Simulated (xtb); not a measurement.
# C₄H₁₀OS: geometry relaxation (part 1 of 4)

- system: C₄H₁₀OS (diethyl sulfoxide), SMILES CCS(=O)CC
- method: GFN2-xTB (xtb 6.7.1 later snapshot)

The geometry comes from this level: GFN2-xTB.

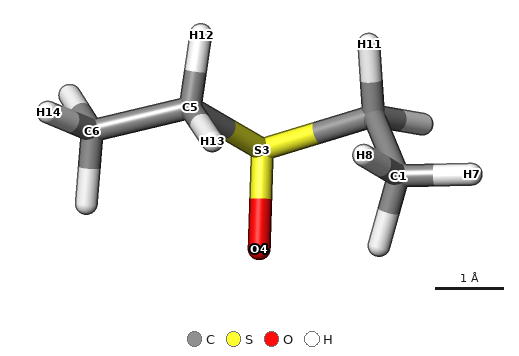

*The structure as given in the input (stick view, seen at a tilt; atoms are numbered from 1 in the order of the input).*

Bond lengths as drawn: C–C 1.51 to 1.52 Å, C–H 1.09 Å, C–S 1.86 to 1.87 Å and O–S 1.46 Å.

The input (struc.xyz)
```
16
diethyl sulfoxide
C     -0.135970     0.219950     2.167370
C      0.499590    -0.917930     1.400420
S     -0.315530    -1.155210    -0.263640
O     -1.737210    -0.877860    -0.049380
C      0.376870     0.376870    -1.059870
C     -0.192910     0.481870    -2.460260
H      0.054640     0.125080     3.233710
H      0.240600     1.185580     1.837710
H     -1.213390     0.188610     2.004070
H      0.341300    -1.865150     1.915180
H      1.563250    -0.782870     1.221120
H      1.459600     0.270600    -1.068340
H      0.082210     1.231770    -0.456290
H      0.122640     1.406270    -2.940080
H      0.133810    -0.356750    -3.071120
H     -1.279500     0.469170    -2.410600
```

Launch command:
```bash
xtb struc.xyz --opt vtight --chrg 0 > xtb.out
```

Log
```
* xtb version 6.7.1
   ID    Z sym.   atoms
    1    6 C      1, 2, 5, 6
    2   16 S      3
    3    8 O      4
    4    1 H      7-16

           -------------------------------------------------
          |                Calculation Setup                |
           -------------------------------------------------

          program call               : xtb struc.xyz --opt vtight --chrg 0
          coordinate file            : struc.xyz
          omp threads                :                     1

           -------------------------------------------------
          |                 G F N 2 - x T B                 |
           -------------------------------------------------

      * Hamiltonian:
        H0-scaling (s, p, d)           1.850000    2.230000    2.230000
        zeta-weighting                 0.500000
      * Dispersion:
        s8                             2.700000
        a1                             0.520000
        a2                             5.000000
        s9                             5.000000
      * Repulsion:
        kExp                           1.500000    1.000000
        rExp                           1.000000
      * Coulomb:
        alpha                          2.000000
        third order                    shell-resolved
        anisotropic                    true
        a3                             3.000000
        a5                             4.000000
        cn-shift                       1.200000
        cn-exp                         4.000000
        max-rad                        5.000000

          ...................................................
          :                      SETUP                      :
          :.................................................:
          :  # basis functions                  40          :
          :  # atomic orbitals                  39          :
          :  # shells                           23          :
          :  # electrons                        38          :
          :  max. iterations                   250          :
          :  Hamiltonian                  GFN2-xTB          :
          :  restarted?                      false          :
          :  GBSA solvation                  false          :
          :  PC potential                    false          :
          :  electronic temp.          300.0000000     K    :
          :  accuracy                    1.0000000          :
          :  -> integral cutoff          0.2500000E+02      :
          :  -> integral neglect         0.1000000E-07      :
          :  -> SCF convergence          0.1000000E-05 Eh   :
          :  -> wf. convergence          0.1000000E-03 e    :
          :  Broyden damping             0.4000000          :
          :  net charge                          0          :
          :  unpaired electrons                  0          :
          ...................................................

 iter      E             dE          RMSdq      gap      omega  full diag
   1    -21.1407610 -0.211408E+02  0.409E+00    5.70       0.0  T
   2    -21.1788319 -0.380709E-01  0.248E+00    5.13       1.0  T
   3    -21.1810082 -0.217632E-02  0.104E+00    5.09       1.0  T
   4    -21.1820854 -0.107720E-02  0.351E-01    4.98       1.0  T
   5    -21.1821223 -0.368717E-04  0.136E-01    5.02       1.0  T
   6    -21.1821655 -0.431621E-04  0.559E-02    5.01       1.0  T
   7    -21.1821682 -0.270662E-05  0.140E-02    5.01       1.8  T
   8    -21.1821685 -0.285489E-06  0.534E-03    5.01       4.7  T
   9    -21.1821685 -0.168398E-07  0.174E-03    5.01      14.4  T
  10    -21.1821685 -0.999200E-08  0.427E-04    5.01      58.6  T
  11    -21.1821685 -0.169653E-09  0.106E-04    5.01     236.9  T

   *** convergence criteria satisfied after 11 iterations ***

         #    Occupation            Energy/Eh            Energy/eV
      -------------------------------------------------------------
         1        2.0000           -0.7448368             -20.2680
       ...           ...                  ...                  ...
        13        2.0000           -0.4711106             -12.8196
        14        2.0000           -0.4648158             -12.6483
        15        2.0000           -0.4581504             -12.4669
        16        2.0000           -0.4541437             -12.3579
        17        2.0000           -0.4459886             -12.1360
        18        2.0000           -0.3987642             -10.8509
        19        2.0000           -0.3776768             -10.2771 (HOMO)
        20                         -0.1934575              -5.2642 (LUMO)
        21                         -0.1548750              -4.2144
        22                         -0.0736867              -2.0051
        23                         -0.0029941              -0.0815
        24                          0.0630736               1.7163
       ...                                ...                  ...
        39                          0.9171953              24.9582
      -------------------------------------------------------------
                  HL-Gap            0.1842193 Eh            5.0129 eV
             Fermi-level           -0.2855672 Eh           -7.7707 eV

 SCC (total)                   0 d,  0 h,  0 min,  0.006 sec
 SCC setup                      ...        0 min,  0.000 sec (  1.225%)
 Dispersion                     ...        0 min,  0.000 sec (  0.809%)
 classical contributions        ...        0 min,  0.000 sec (  0.162%)
 integral evaluation            ...        0 min,  0.001 sec ( 13.079%)
 iterations                     ...        0 min,  0.003 sec ( 54.226%)
 molecular gradient             ...        0 min,  0.002 sec ( 28.936%)
 printout                       ...        0 min,  0.000 sec (  1.413%)

         :::::::::::::::::::::::::::::::::::::::::::::::::::::
         ::                     SUMMARY                     ::
         :::::::::::::::::::::::::::::::::::::::::::::::::::::
         :: total energy             -20.952520529181 Eh    ::
         :: gradient norm              0.000403317349 Eh/a0 ::
         :: HOMO-LUMO gap              5.012861413176 eV    ::
         ::.................................................::
         :: SCC energy               -21.182149754022 Eh    ::
         :: -> isotropic ES            0.040008633783 Eh    ::
         :: -> anisotropic ES          0.003050772013 Eh    ::
         :: -> anisotropic XC          0.009253544722 Eh    ::
         :: -> dispersion             -0.010383802079 Eh    ::
         :: repulsion energy           0.229629224841 Eh    ::
         :: add. restraining           0.000000000000 Eh    ::
         :: total charge               0.000000000000 e     ::
         :::::::::::::::::::::::::::::::::::::::::::::::::::::

      -----------------------------------------------------------
     |                   =====================                   |
     |                        A N C O P T                        |
     |                   =====================                   |
     |               Approximate Normal Coordinate               |
     |                Rational Function Optimizer                |
      -----------------------------------------------------------

          ...................................................
          :                      SETUP                      :
          :.................................................:
          :   optimization level         verytight          :
          :   max. optcycles                   320          :
          :   ANC micro-cycles                  20          :
          :   degrees of freedom                42          :
          :.................................................:
          :   RF solver                   davidson          :
          :   write xtbopt.log                true          :
          :   linear?                        false          :
          :   energy convergence         0.1000000E-06 Eh   :
          :   grad. convergence          0.2000000E-03 Eh/α :
          :   maximum RF displ.          1.0000000          :
          :   Hlow (freq-cutoff)         0.1000000E-01      :
          :   Hmax (freq-cutoff)         5.0000000          :
          :   S6 in model hess.         20.0000000          :
          ...................................................

generating ANC from exact Hessian ...
Using Lindh-Hessian (1995)
 Shifting diagonal of input Hessian by    7.7248284004934279E-003
 Lowest  eigenvalues of input Hessian
    0.000000    0.000000    0.000000    0.000000    0.000000    0.000000
    0.010000    0.010643    0.012470    0.016537    0.017455    0.019575
    0.020187    0.046752    0.048819    0.055539    0.055847    0.056565
 Highest eigenvalues
    1.140731    1.181652    1.188132    1.244852    1.268579    2.465847

........................................................................
.............................. CYCLE    1 ..............................
........................................................................

 iter      E             dE          RMSdq      gap      omega  full diag
   1    -21.1821685 -0.211822E+02  0.417E-05    5.01       0.0  T
   2    -21.1821685 -0.262901E-11  0.198E-05    5.01    1261.0  T
   3    -21.1821685 -0.163425E-12  0.977E-06    5.01    2560.0  T
     SCC iter.                  ...        0 min,  0.001 sec
     gradient                   ...        0 min,  0.002 sec
 * total energy  :   -20.9525205 Eh     change       -0.2637535E-10 Eh
   gradient norm :     0.0004035 Eh/α   predicted     0.0000000E+00 (-100.00%)
   displ. norm   :     0.0098967 α      lambda       -0.1078530E-05
   maximum displ.:     0.0079036 α      in ANC's #2, #7, #9, ...

........................................................................
.............................. CYCLE    2 ..............................
........................................................................

 iter      E             dE          RMSdq      gap      omega  full diag
   1    -21.1819691 -0.211820E+02  0.687E-03    5.02       0.0  T
   2    -21.1819692 -0.166863E-07  0.368E-03    5.02       6.8  T
   3    -21.1819692 -0.189112E-08  0.888E-04    5.02      28.2  T
   4    -21.1819692 -0.188447E-09  0.341E-04    5.02      73.2  T
     SCC iter.                  ...        0 min,  0.001 sec
     gradient                   ...        0 min,  0.002 sec
 * total energy  :   -20.9525213 Eh     change       -0.7329665E-06 Eh
   gradient norm :     0.0002872 Eh/α   predicted    -0.5409275E-06 ( -26.20%)
   displ. norm   :     0.0114413 α      lambda       -0.7027859E-06
   maximum displ.:     0.0088228 α      in ANC's #2, #6, #1, ...

........................................................................
.............................. CYCLE    3 ..............................
........................................................................

 iter      E             dE          RMSdq      gap      omega  full diag
   1    -21.1818682 -0.211819E+02  0.422E-03    5.01       0.0  T
   2    -21.1818682 -0.465947E-08  0.244E-03    5.01      10.2  T
   3    -21.1818682  0.132374E-09  0.603E-04    5.01      41.5  T
   4    -21.1818682 -0.113338E-08  0.240E-04    5.01     104.2  T
     SCC iter.                  ...        0 min,  0.001 sec
     gradient                   ...        0 min,  0.002 sec
 * total energy  :   -20.9525221 Eh     change       -0.8582514E-06 Eh
   gradient norm :     0.0002582 Eh/α   predicted    -0.3501194E-06 ( -59.21%)
   displ. norm   :     0.0244924 α      lambda       -0.1147530E-05
   maximum displ.:     0.0187515 α      in ANC's #2, #6, #1, ...

........................................................................
.............................. CYCLE    4 ..............................
........................................................................

 iter      E             dE          RMSdq      gap      omega  full diag
   1    -21.1819293 -0.211819E+02  0.797E-03    5.01       0.0  T
   2    -21.1819293 -0.151702E-07  0.442E-03    5.01       5.7  T
   3    -21.1819293  0.184315E-10  0.119E-03    5.01      20.9  T
   4    -21.1819293 -0.287802E-08  0.469E-04    5.01      53.3  T
   5    -21.1819293 -0.214339E-09  0.776E-05    5.01     322.0  T
     SCC iter.                  ...        0 min,  0.002 sec
     gradient                   ...        0 min,  0.002 sec
 * total energy  :   -20.9525235 Eh     change       -0.1421656E-05 Eh
   gradient norm :     0.0002198 Eh/α   predicted    -0.5760331E-06 ( -59.48%)
   displ. norm   :     0.0307953 α      lambda       -0.1072158E-05
   maximum displ.:     0.0242222 α      in ANC's #2, #6, #1, ...

........................................................................
.............................. CYCLE    5 ..............................
........................................................................

 iter      E             dE          RMSdq      gap      omega  full diag
   1    -21.1819713 -0.211820E+02  0.950E-03    5.01       0.0  T
   2    -21.1819713 -0.174171E-07  0.518E-03    5.01       4.8  T
   3    -21.1819713 -0.108526E-08  0.122E-03    5.01      20.4  T
   4    -21.1819713 -0.185647E-08  0.508E-04    5.01      49.3  T
   5    -21.1819713 -0.396458E-09  0.721E-05    5.01     346.7  T
     SCC iter.                  ...        0 min,  0.001 sec
     gradient                   ...        0 min,  0.002 sec
 * total energy  :   -20.9525249 Eh     change       -0.1357823E-05 Eh
   gradient norm :     0.0001816 Eh/α   predicted    -0.5370693E-06 ( -60.45%)
   displ. norm   :     0.0231491 α      lambda       -0.6880600E-06
   maximum displ.:     0.0187873 α      in ANC's #2, #1, #3, ...

........................................................................
.............................. CYCLE    6 ..............................
........................................................................

 iter      E             dE          RMSdq      gap      omega  full diag
   1    -21.1819967 -0.211820E+02  0.709E-03    5.01       0.0  T
   2    -21.1819967 -0.797891E-08  0.387E-03    5.01       6.5  T
   3    -21.1819967 -0.113998E-08  0.779E-04    5.01      32.1  T
   4    -21.1819967 -0.193221E-09  0.283E-04    5.01      88.3  T
     SCC iter.                  ...        0 min,  0.001 sec
     gradient                   ...        0 min,  0.002 sec
 * total energy  :   -20.9525258 Eh     change       -0.9163465E-06 Eh
   gradient norm :     0.0001119 Eh/α   predicted    -0.3441255E-06 ( -62.45%)
   displ. norm   :     0.0164953 α      lambda       -0.4689994E-06
   maximum displ.:     0.0136040 α      in ANC's #2, #1, #3, ...

........................................................................
.............................. CYCLE    7 ..............................
........................................................................

 iter      E             dE          RMSdq      gap      omega  full diag
   1    -21.1820064 -0.211820E+02  0.493E-03    5.01       0.0  T
   2    -21.1820064 -0.368812E-08  0.269E-03    5.01       9.3  T
   3    -21.1820064 -0.657764E-09  0.514E-04    5.01      48.6  T
   4    -21.1820064 -0.364508E-10  0.123E-04    5.01     203.8  T
     SCC iter.                  ...        0 min,  0.001 sec
     gradient                   ...        0 min,  0.002 sec
 * total energy  :   -20.9525265 Eh     change       -0.6517655E-06 Eh
   gradient norm :     0.0000707 Eh/α   predicted    -0.2356071E-06 ( -63.85%)
   displ. norm   :     0.0153272 α      lambda       -0.4274334E-06
   maximum displ.:     0.0123867 α      in ANC's #2, #1, #3, ...
```

Time and hardware: the xtb run behind this (16 atoms in its input) needed 0.1 s (wall time) on one thread of Arm Neoverse V2. The host was shared, so the time is rough.
